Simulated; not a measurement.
BPH5F: several calculations on one system

## 1. Relaxation

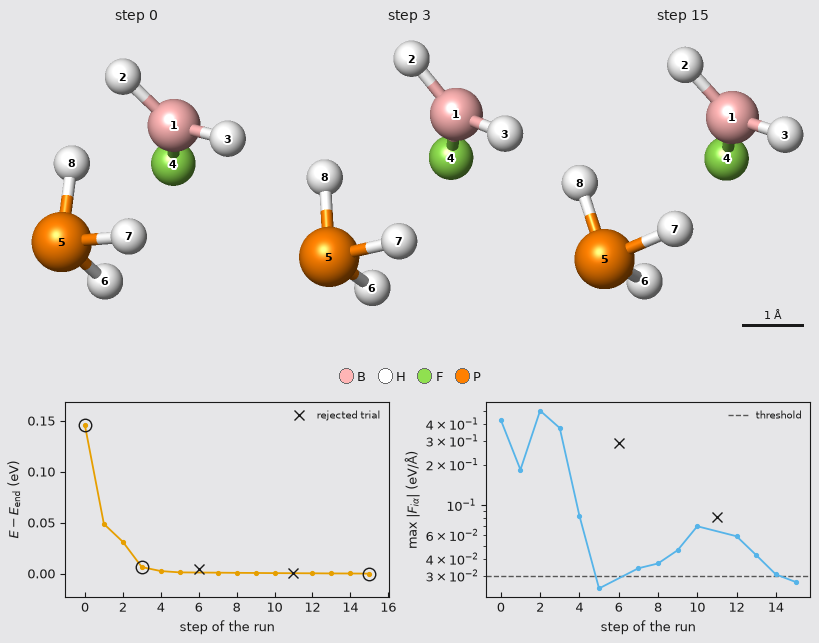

Frames of a relaxation of BPH₅F, marked on the history of the run. Style: ball-and-stick. Shown from a free direction.

The run was meant to prepare an end point of a later path (reaction) calculation, from a guessed geometry; whether the relaxed structure still is that end point isn't judged here.

Computed with an electronic-structure code, RKS BHLYP-D4/def2-mTZVP.

Input file:
```yaml
crystal:
  periodic: [false, false, false]
  atoms:
    - { symbol: B, position_ang: [-0.012082, 0.19784, 0.050454] }
    - { symbol: H, position_ang: [-0.070793, 0.506756, 1.19296] }
    - { symbol: H, position_ang: [1.004128, 0.0413, -0.530642] }
    - { symbol: F, position_ang: [-1.138473, 0.095601, -0.622646] }
    - { symbol: P, position_ang: [0.135613, -2.718999, 1.142521] }
    - { symbol: H, position_ang: [-0.544455, -2.6264, -0.08679] }
    - { symbol: H, position_ang: [1.414639, -2.573837, 0.570882] }
    - { symbol: H, position_ang: [-0.004178, -1.344661, 1.460561] }
basis:
  gaussian: { orbitals: def2-mTZVP }
hamiltonian:
  xc: { name: BHLYP }
  dispersion: d4
relax:
  f_tol: 0.03
  max_steps: 50
output:
  orbitals: {}
```

Launched with:
```bash
dft run input.yaml --threads 1 --pin off --max-ram 2048MiB --backend cpu --events-out ev --progress --plain --runs-dir out
```

### What happens along the run?

The energy falls by 0.145 eV in 13 accepted moves (15 points after the start). Largest force component: 0.43 eV/Å at the start, 0.027 eV/Å at the end. The line search rejected the trial steps at points 6, 11 of the run, counted from 0. The forces were under the threshold at step 5 (counted from 0), but the run went on from there. The largest move after the best rigid fit is that of H8, 0.75 Å. By element the largest moves are H 0.75 Å, P 0.34 Å, B 0.27 Å, F 0.16 Å. Near-neighbour distances that change, for instance: P5–H8 1.418 → 1.411 Å. Cost: 54 s on 1 thread of Intel(R) Xeon(R) Platinum 8175M CPU @ 2.50GHz (Skylake/Cascade Lake), on a shared host, peak memory 0.16 GiB. From step 0 to 3: H atoms move most (0.44 Å), energy −0.139 eV. From step 3 to 15: H8 moves most (0.32 Å), energy −0.006 eV.

```csv
step,"E − E(0), eV","largest force component, eV/Å",note
0,0.0000,0.4300,
1,-0.0967,0.1835,
2,-0.1142,0.5036,
3,-0.1390,0.3743,
4,-0.1429,0.0838,
5,-0.1442,0.0242,
6,-0.1413,0.2873,rejected
7,-0.1445,0.0341,
8,-0.1447,0.0370,
9,-0.1448,0.0464,
10,-0.1450,0.0699,
11,-0.1448,0.0824,rejected
12,-0.1451,0.0589,
13,-0.1453,0.0427,
14,-0.1453,0.0307,
15,-0.1454,0.0270,
```

## 2. Relaxation

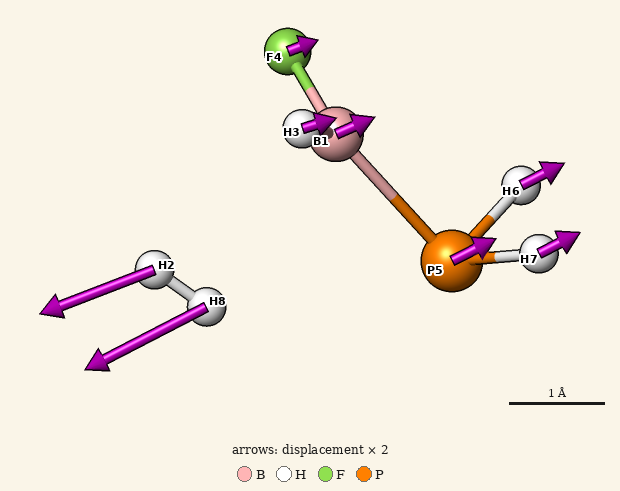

This is a relaxation of BPH5F. The starting structure is drawn; purple arrows show the displacements, 2 times their true length. The two geometries are superimposed by the best rigid fit.

Style: ball-and-stick. Shown face on.

The run was meant to prepare an end point of a later path (reaction) calculation, from a guessed geometry; whether the relaxed structure still is that end point isn't judged here.

Level of theory: RKS BHLYP-D4/def2-mTZVP. Settings: no spin polarisation; force threshold 0.03 eV/Å; at most 50 steps.

Question: Atoms of which element are displaced furthest, and by how much?

Answer: Hydrogen: up to 0.73 Å, against 0.27 Å for phosphorus.

Question: Describe the change and its energy.

Answer: After 7 geometry steps the energy has fallen by 16.3 kJ/mol. The largest force component goes from 1.4 to 0.025 eV/Å. The largest move after the best rigid fit is that of H8, 0.73 Å. By element the largest moves are H 0.73 Å, P 0.27 Å, B 0.23 Å, F 0.18 Å. Near-neighbour distances that change, for instance: H2–H8 0.704 → 0.736 Å.

Limits of the set-up: the start holds two separate molecules, 2.3 Å apart at their closest, whose relative position is a soft coordinate.

## 3. Path

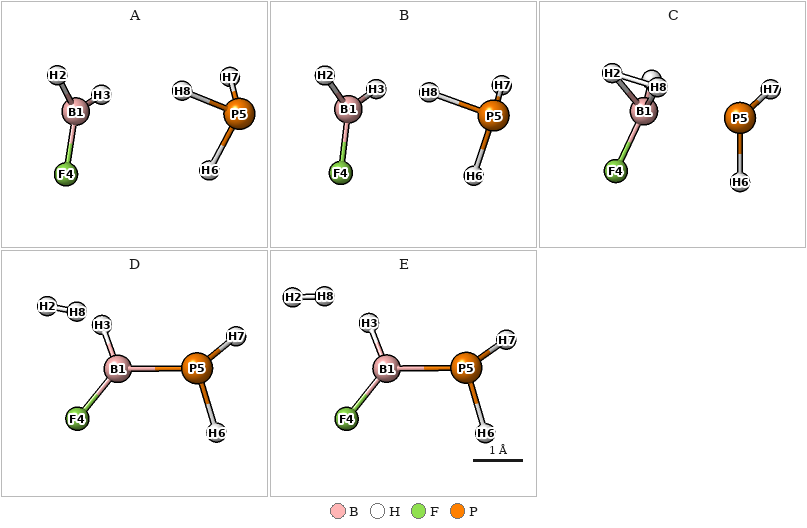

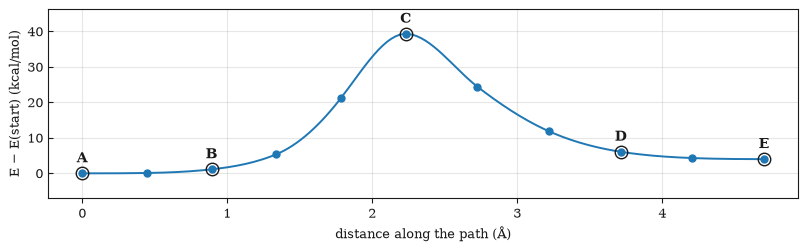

NEB run on BPH$_{5}$F, made up at the start of BH₂F and PH₃. Images are numbered from 0 (start) to 10 (end). Frames A to E are images 0, 2, 5, 8, 10. The picture is a ball-and-stick view, seen at a tilt.

All numbers below come from RKS BHLYP-D4/def2-mTZVP. Set-up: 9 movable images; climbing image; force threshold 0.03 eV/Å; iteration limit 21; starting path through a guess of the saddle point.

**Read off the barrier and say what moves.**

Breaking: B1–H2 (1.18 → 1.29 at the top → 3.26 Å), P5–H8 (1.41 → 1.81 at the top → 3.59 Å). Forming: B1–P5 (3.68 → 2.20 at the top → 1.91 Å), H2–H8 (2.88 → 1.04 at the top → 0.74 Å). The highest point, image 5, lies 39.3 kcal/mol above the start and 35.3 kcal/mol above the end; the end is at +4.0 kcal/mol relative to the start. The band converged in 15 iterations. The largest component of the band force went from 5.7 to 0.016 eV/Å. The climbing image converged on the top of the path. Its vibrational analysis gives 2 imaginary modes over 30i cm⁻¹, so it isn't confirmed as a transition state.

Limits of the set-up: the start holds two separate molecules, 2.9 Å apart at their closest, whose relative position is a soft coordinate.
